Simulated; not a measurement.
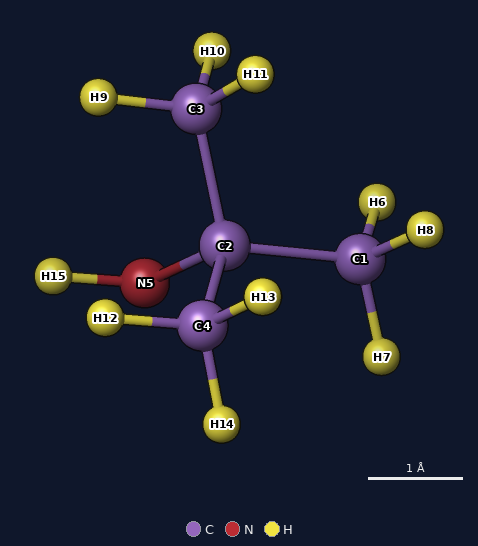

The structure as given in the input (ball-and-stick view, seen at a tilt; atoms are numbered from 1 in the order of the input). Bond lengths as drawn: C–C 1.52 to 1.53 Å, C–H 1.09 Å, C–N 1.46 Å and H–N 1.01 Å.

# Run report: C4H10N, geometry relaxation

The run: geometry relaxation of C4H10N, multiplicity 2. Method and program: PBE0/def2-SVP, UKS.

Figures and captions count atoms from 1; the log counts them from 0 in places.

### Log
```
The last accepted step is kept in runs//last_step.txt (removed where the run ends without a failure and the disk answers)
Functional definition: PBE0
  name "PBE0"
  parameter a = 0.25
  parameter kappa = 0.804
  parameter beta = 0.06672455060314922
  exchange = (1 - a)*pbe_x(kappa = kappa, mu = beta*pi^2/3) + a*exact_x
  correlation = pbe_c(beta = beta)
1382 factors; integrals over basis functions are off by at most 3.1e-4 eV
mean field evaluation 1: about -5780.1992 eV, gradient 4.1e1 eV
mean field evaluation 2: about -5778.7799 eV, gradient 4.3e1 eV
mean field evaluation 4: about -5788.3931 eV, gradient 1.7e0 eV
mean field evaluation 8: about -5788.4446 eV, gradient 1.4e-1 eV
mean field evaluation 16: about -5788.4447 eV, gradient 1.5e-4 eV
mean field -5788.44472688 eV, -212.7214201641 hartree, gradient 4.9e-5 eV, S^2 0.753534; 0 other end points of the search recorded, 0 dependent functions left out
the calculation of the forces begins
reference -5788.44475336 eV, -212.7214211370 hartree; 21, 20 occupied and 99, 100 virtual orbitals, 1382 factors
relax step   1: F+E_penalty+E_count = -5788.44472688 eV  Δ(F+E_penalty+E_count) = +0.000e0 eV  max|allowed force component| = 1.107e0 eV/Å  Δτ_max = 0.0000 Å  (32 SCF iters, accepted)
these checks for a lower state are left out or cut short: starts, cluster_reference, orbital_swaps, neighbouring_geometries, increment
1382 factors; integrals over basis functions are off by at most 3.2e-4 eV
mean field -5788.49430936 eV, -212.7232422866 hartree, gradient 2.1e-5 eV, S^2 0.753565; 0 other end points of the search recorded, 0 dependent functions left out
the calculation of the forces begins
reference -5788.49433588 eV, -212.7232432612 hartree; 21, 20 occupied and 99, 100 virtual orbitals, 1382 factors
relax step   2: F+E_penalty+E_count = -5788.49430936 eV  Δ(F+E_penalty+E_count) = -4.958e-2 eV  max|allowed force component| = 2.981e-1 eV/Å  Δτ_max = 0.1022 Å  (34 SCF iters, accepted)
these checks for a lower state are left out or cut short: starts, cluster_reference, orbital_swaps, neighbouring_geometries, increment
1382 factors; integrals over basis functions are off by at most 3.3e-4 eV
mean field evaluation 32: about -5788.4993 eV, gradient 2.0e-4 eV
mean field -5788.49934368 eV, -212.7234272943 hartree, gradient 2.4e-5 eV, S^2 0.753578; 0 other end points of the search recorded, 0 dependent functions left out
the calculation of the forces begins
reference -5788.49937016 eV, -212.7234282676 hartree; 21, 20 occupied and 99, 100 virtual orbitals, 1382 factors
relax step   3: F+E_penalty+E_count = -5788.49934368 eV  Δ(F+E_penalty+E_count) = -5.034e-3 eV  max|allowed force component| = 6.552e-2 eV/Å  Δτ_max = 0.0184 Å  (36 SCF iters, accepted)
these checks for a lower state are left out or cut short: starts, cluster_reference, orbital_swaps, neighbouring_geometries, increment
1382 factors; integrals over basis functions are off by at most 3.3e-4 eV
mean field -5788.49978825 eV, -212.7234436320 hartree, gradient 2.7e-5 eV, S^2 0.753575; 0 other end points of the search recorded, 0 dependent functions left out
the calculation of the forces begins
reference -5788.49981474 eV, -212.7234446055 hartree; 21, 20 occupied and 99, 100 virtual orbitals, 1382 factors
relax step   4: F+E_penalty+E_count = -5788.49978825 eV  Δ(F+E_penalty+E_count) = -4.446e-4 eV  max|allowed force component| = 3.170e-2 eV/Å  Δτ_max = 0.0132 Å  (30 SCF iters, accepted)
these checks for a lower state are left out or cut short: starts, cluster_reference, orbital_swaps, neighbouring_geometries, increment
1382 factors; integrals over basis functions are off by at most 3.3e-4 eV
mean field -5788.50006476 eV, -212.7234537937 hartree, gradient 1.0e-5 eV, S^2 0.753574; 0 other end points of the search recorded, 0 dependent functions left out
the calculation of the forces begins
reference -5788.50009125 eV, -212.7234547673 hartree; 21, 20 occupied and 99, 100 virtual orbitals, 1382 factors
relax step   5: F+E_penalty+E_count = -5788.50006476 eV  Δ(F+E_penalty+E_count) = -2.765e-4 eV  max|allowed force component| = 1.609e-2 eV/Å  Δτ_max = 0.0196 Å  (36 SCF iters, accepted)
these checks for a lower state are left out or cut short: starts, cluster_reference, orbital_swaps, neighbouring_geometries, increment
1382 factors; integrals over basis functions are off by at most 3.3e-4 eV
mean field -5788.50010391 eV, -212.7234552325 hartree, gradient 1.7e-5 eV, S^2 0.753573; 0 other end points of the search recorded, 0 dependent functions left out
the calculation of the forces begins
reference -5788.50013041 eV, -212.7234562064 hartree; 21, 20 occupied and 99, 100 virtual orbitals, 1382 factors
relax step   6: F+E_penalty+E_count = -5788.50010391 eV  Δ(F+E_penalty+E_count) = -3.915e-5 eV  max|allowed force component| = 6.775e-3 eV/Å  Δτ_max = 0.0059 Å  (30 SCF iters, accepted)
1382 factors; integrals over basis functions are off by at most 3.3e-4 eV
mean field evaluation 64: about -5788.5001 eV, gradient 5.6e-2 eV
```

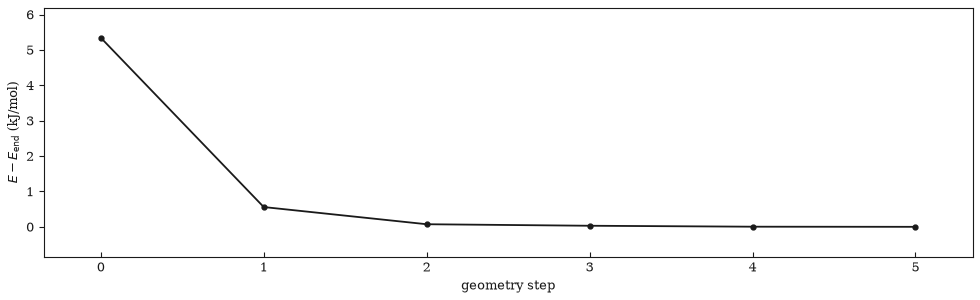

Progress of the relaxation, step by step (the first geometry is step 0 here and step 1 in the log).

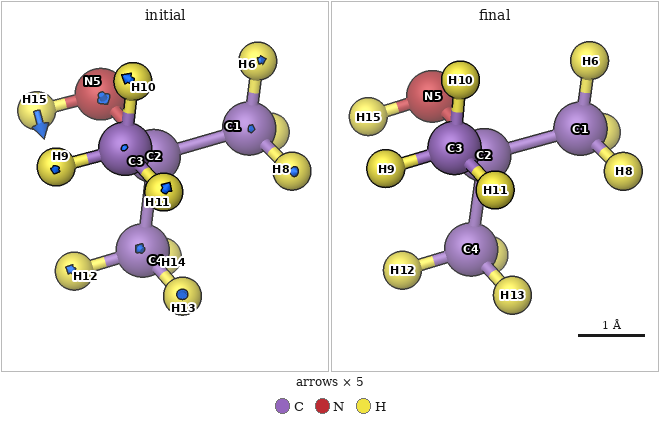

Before (left) and after (right) the relaxation, at one scale (ball-and-stick view, seen at a tilt). The blue arrows give the displacements, magnified 5 times. Over 5 geometry steps the energy falls by 5.34 kJ/mol. Largest force component: 1.1 eV/Å at the start, 0.0068 eV/Å at the end. The atom that moves furthest after the best rigid fit is H15 (0.096 Å). By element the largest moves are H 0.096 Å, N 0.053 Å, C 0.035 Å. Among the contacts that change: C2–N5 1.464 → 1.446 Å, N5–H15 1.014 → 1.032 Å, C2–C3 1.523 → 1.537 Å, C1–H6 1.092 → 1.100 Å. Among the angles that change: C2–N5–H15 110.0° → 105.8°, C4–C2–N5 112.4° → 109.1°. (Atoms are counted from 1 in the order of the input.)

```
mean field -5788.50010391 eV, -212.7234552325 hartree, gradient 1.7e-5 eV, S^2 0.753573; 1 other end points of the search recorded, 0 dependent functions left out
the calculation of the forces begins
reference -5788.50013041 eV, -212.7234562064 hartree; 21, 20 occupied and 99, 100 virtual orbitals, 1382 factors
Total energy: -5788.50013041 eV, -212.7234562064 hartree
Atom 0 at    -0.229898     0.659669    -1.358438 Å, force     0.002448    -0.002913     0.000657 eV/Å
Atom 1 at    -0.062438     0.112266     0.059380 Å, force    -0.001943     0.004618    -0.006486 eV/Å
Atom 2 at     1.362969     0.380161     0.568061 Å, force    -0.000133     0.000203     0.001166 eV/Å
Atom 3 at    -0.348144    -1.397688     0.084154 Å, force    -0.000783    -0.000958     0.000454 eV/Å
Atom 4 at    -1.006629     0.786805     0.921619 Å, force     0.001214    -0.003428     0.006775 eV/Å
Atom 5 at    -0.048694     1.744803    -1.371174 Å, force     0.000328    -0.000543     0.000494 eV/Å
Atom 6 at    -1.257124     0.488642    -1.713496 Å, force     0.000115    -0.000729     0.000544 eV/Å
Atom 7 at     0.468072     0.179828    -2.061670 Å, force    -0.000208     0.000455    -0.001523 eV/Å
Atom 8 at     1.508203    -0.032299     1.579534 Å, force     0.000176     0.000096     0.000132 eV/Å
Atom 9 at     1.565935     1.461224     0.604406 Å, force     0.000304     0.000066     0.000177 eV/Å
Atom 10 at     2.105006    -0.085682    -0.099176 Å, force    -0.000525     0.000632     0.000465 eV/Å
Atom 11 at    -0.204348    -1.812889     1.094728 Å, force    -0.000369     0.000123    -0.000080 eV/Å
Atom 12 at     0.328770    -1.930423    -0.602006 Å, force    -0.000482     0.000880     0.000206 eV/Å
Atom 13 at    -1.383323    -1.602465    -0.228400 Å, force    -0.000102    -0.000125    -0.000220 eV/Å
Atom 14 at    -0.862157     0.388147     1.862777 Å, force    -0.000039     0.001622    -0.002761 eV/Å
Dipole moment:     0.265317    -0.269509     0.048900 e Å
```

### Trajectory as extended XYZ (Å, eV, eV/Å), 6 frames, from step=1 to step=6
```
15
Properties=species:S:1:pos:R:3:forces:R:3 step=1 energy=-5788.44473
C    -0.2396    0.6586   -1.3387   -0.0487  -0.0995   0.0407
C    -0.0605    0.0978    0.0659   -0.3445   0.2953   0.2538
C     1.3553    0.3689    0.5571    0.0229  -0.0071   0.1577
C    -0.3258   -1.4087    0.0588   -0.2490   0.1610   0.2729
N    -0.9774    0.8221    0.9479   -0.0556   0.1181  -1.1074
H    -0.0508    1.7337   -1.3442    0.0310   0.2831  -0.0207
H    -1.2601    0.4908   -1.6964   -0.2164  -0.0005  -0.0175
H     0.4435    0.1773   -2.0423    0.2185  -0.1023  -0.1988
H     1.4921   -0.0095    1.5748    0.0624  -0.0967   0.2476
H     1.5547    1.4421    0.5647    0.1181   0.2904  -0.0033
H     2.0923   -0.1218   -0.0828    0.1997  -0.0966  -0.2115
H    -0.2127   -1.8248    1.0642    0.0304  -0.1505   0.2505
H     0.3655   -1.9382   -0.6033    0.1912  -0.0142  -0.1666
H    -1.3440   -1.6192   -0.2814   -0.2269  -0.0563  -0.0636
H    -0.8963    0.4710    1.8960    0.2670  -0.5242   0.5662
15
Properties=species:S:1:pos:R:3:forces:R:3 step=2 energy=-5788.49431
C    -0.2354    0.6639   -1.3552    0.0428  -0.0928  -0.0117
C    -0.0526    0.1077    0.0551   -0.2981   0.1406   0.2893
C     1.3678    0.3778    0.5619    0.0581  -0.0228   0.0261
C    -0.3437   -1.3972    0.0844    0.0165  -0.0027  -0.0440
N    -0.9826    0.8009    0.9298   -0.0317   0.0647  -0.2182
H    -0.0533    1.7463   -1.3647    0.0135   0.0752   0.0036
H    -1.2631    0.4930   -1.7044   -0.0505  -0.0003   0.0073
H     0.4535    0.1845   -2.0647    0.0538  -0.0134  -0.0576
H     1.5084   -0.0191    1.5784    0.0030  -0.0246   0.0484
H     1.5739    1.4563    0.5844    0.0170   0.0725  -0.0049
H     2.1094   -0.1017   -0.0923    0.0560  -0.0228  -0.0614
H    -0.2210   -1.8097    1.0969    0.0242  -0.0061   0.0585
H     0.3457   -1.9309   -0.5848    0.0367  -0.0672  -0.0496
H    -1.3704   -1.6059   -0.2478   -0.0501   0.0085  -0.0135
H    -0.9004    0.3742    1.8634    0.1089  -0.1088   0.0276
15
Properties=species:S:1:pos:R:3:forces:R:3 step=3 energy=-5788.49934
C    -0.2305    0.6603   -1.3566    0.0038   0.0072  -0.0263
C    -0.0606    0.1131    0.0604   -0.0303   0.0284  -0.0058
C     1.3660    0.3807    0.5643    0.0433   0.0017   0.0299
C    -0.3470   -1.3950    0.0857   -0.0020  -0.0359   0.0047
N    -0.9937    0.8010    0.9271    0.0280  -0.0655   0.0258
H    -0.0495    1.7456   -1.3680   -0.0021  -0.0058  -0.0073
H    -1.2592    0.4890   -1.7082    0.0078   0.0058  -0.0052
H     0.4652    0.1805   -2.0633   -0.0154   0.0101   0.0211
H     1.5120   -0.0259    1.5785    0.0016   0.0059  -0.0113
H     1.5724    1.4616    0.5938   -0.0055  -0.0131   0.0010
H     2.1064   -0.0921   -0.1012   -0.0253   0.0091   0.0099
H    -0.2112   -1.8074    1.0990   -0.0006  -0.0021  -0.0109
H     0.3347   -1.9320   -0.5936   -0.0169   0.0153   0.0132
H    -1.3801   -1.6010   -0.2345    0.0104   0.0032   0.0079
H    -0.8887    0.3617    1.8568    0.0032   0.0360  -0.0467
15
Properties=species:S:1:pos:R:3:forces:R:3 step=4 energy=-5788.49979
C    -0.2304    0.6607   -1.3583    0.0052  -0.0032  -0.0004
C    -0.0620    0.1126    0.0592    0.0042   0.0245   0.0035
C     1.3643    0.3808    0.5669    0.0155  -0.0033  -0.0068
C    -0.3475   -1.3966    0.0857   -0.0085  -0.0112   0.0005
N    -0.9955    0.7975    0.9254   -0.0049  -0.0317   0.0112
H    -0.0495    1.7459   -1.3703   -0.0001  -0.0044   0.0010
H    -1.2580    0.4896   -1.7129    0.0028   0.0000   0.0012
H     0.4668    0.1812   -2.0629   -0.0028   0.0010   0.0033
H     1.5104   -0.0280    1.5799   -0.0043   0.0000  -0.0054
H     1.5691    1.4617    0.5988   -0.0025  -0.0042  -0.0003
H     2.1043   -0.0894   -0.0998   -0.0015   0.0035   0.0040
H    -0.2066   -1.8100    1.0977   -0.0002   0.0033  -0.0056
H     0.3304   -1.9324   -0.5973   -0.0031   0.0068   0.0016
H    -1.3820   -1.6024   -0.2293    0.0027   0.0014   0.0032
H    -0.8777    0.3690    1.8575   -0.0024   0.0173  -0.0110
15
Properties=species:S:1:pos:R:3:forces:R:3 step=5 energy=-5788.50007
C    -0.2290    0.6602   -1.3581   -0.0161  -0.0041  -0.0017
C    -0.0627    0.1126    0.0594    0.0140  -0.0044   0.0016
C     1.3634    0.3808    0.5670   -0.0116  -0.0069   0.0035
C    -0.3483   -1.3974    0.0845    0.0014   0.0008  -0.0002
N    -1.0052    0.7873    0.9232   -0.0021   0.0022  -0.0014
H    -0.0480    1.7453   -1.3700    0.0021   0.0002  -0.0032
H    -1.2562    0.4892   -1.7132   -0.0016   0.0021  -0.0026
H     0.4684    0.1799   -2.0617    0.0017   0.0036   0.0030
H     1.5079   -0.0298    1.5792    0.0061  -0.0022   0.0042
H     1.5663    1.4619    0.6014    0.0035   0.0001  -0.0013
H     2.1042   -0.0874   -0.1000    0.0010   0.0047   0.0036
H    -0.2051   -1.8118    1.0955   -0.0020  -0.0012  -0.0004
H     0.3287   -1.9312   -0.6006    0.0029   0.0023  -0.0021
H    -1.3832   -1.6024   -0.2289   -0.0021   0.0004   0.0024
H    -0.8651    0.3831    1.8626    0.0028   0.0024  -0.0053
15
Properties=species:S:1:pos:R:3:forces:R:3 step=6 energy=-5788.50010
C    -0.2299    0.6597   -1.3584    0.0024  -0.0029   0.0007
C    -0.0624    0.1123    0.0594   -0.0019   0.0046  -0.0065
C     1.3630    0.3802    0.5681   -0.0001   0.0002   0.0012
C    -0.3481   -1.3977    0.0842   -0.0008  -0.0010   0.0005
N    -1.0066    0.7868    0.9216    0.0012  -0.0034   0.0068
H    -0.0487    1.7448   -1.3712    0.0003  -0.0005   0.0005
H    -1.2571    0.4886   -1.7135    0.0001  -0.0007   0.0005
H     0.4681    0.1798   -2.0617   -0.0002   0.0005  -0.0015
H     1.5082   -0.0323    1.5795    0.0002   0.0001   0.0001
H     1.5659    1.4612    0.6044    0.0003   0.0001   0.0002
H     2.1050   -0.0857   -0.0992   -0.0005   0.0006   0.0005
H    -0.2043   -1.8129    1.0947   -0.0004   0.0001  -0.0001
H     0.3288   -1.9304   -0.6020   -0.0005   0.0009   0.0002
H    -1.3833   -1.6025   -0.2284   -0.0001  -0.0001  -0.0002
H    -0.8622    0.3881    1.8628    0.0000   0.0016  -0.0028
```

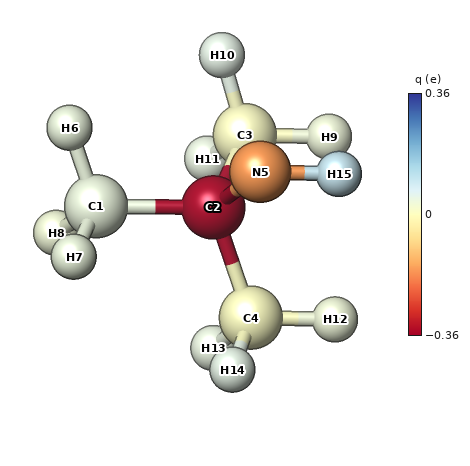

Mulliken charges, as the colour of each atom (ball-and-stick view, seen at a tilt; atoms are numbered from 1 in the order of the input). By element: C −0.35 to +0.04, N −0.16 and H +0.03 to +0.10 e.

This output came from the following input.

### The input
```yaml
crystal:
  periodic: [false, false, false]
  atoms:
    - {symbol: C, position_ang: [-0.239600, 0.658600, -1.338700]}
    - {symbol: C, position_ang: [-0.060500, 0.097800, 0.065900]}
    - {symbol: C, position_ang: [1.355300, 0.368900, 0.557100]}
    - {symbol: C, position_ang: [-0.325800, -1.408700, 0.058800]}
    - {symbol: "N", position_ang: [-0.977400, 0.822100, 0.947900]}
    - {symbol: H, position_ang: [-0.050800, 1.733700, -1.344200]}
    - {symbol: H, position_ang: [-1.260100, 0.490800, -1.696400]}
    - {symbol: H, position_ang: [0.443500, 0.177300, -2.042300]}
    - {symbol: H, position_ang: [1.492100, -0.009500, 1.574800]}
    - {symbol: H, position_ang: [1.554700, 1.442100, 0.564700]}
    - {symbol: H, position_ang: [2.092300, -0.121800, -0.082800]}
    - {symbol: H, position_ang: [-0.212700, -1.824800, 1.064200]}
    - {symbol: H, position_ang: [0.365500, -1.938200, -0.603300]}
    - {symbol: H, position_ang: [-1.344000, -1.619200, -0.281400]}
    - {symbol: H, position_ang: [-0.896300, 0.471000, 1.896000]}
basis:
  gaussian: {orbitals: def2-SVP}
magnetization: {spin_polarized: true, initial_magnetization: 1}
relax: {}
hamiltonian: {xc: pbe0}
```

Command:
```bash
dft run in.yaml --threads 1 --pin off --max-ram 3480MiB --events-out events.jsonl --progress --plain --runs-dir runs
```

### Results in brief

- outcome: converged
- total energy: −212.723456 hartree
- basis functions: 120
- largest force: 0.008 eV/Å
- ⟨S²⟩: 0.754
- SCF solution under orbital rotations: stable
- dipole moment: 1.83 D
- hardware: 1 thread of Intel Xeon (Sapphire Rapids), 32 GiB of memory available, shared host
- wall time: 55 s
- peak memory: 0.39 GiB
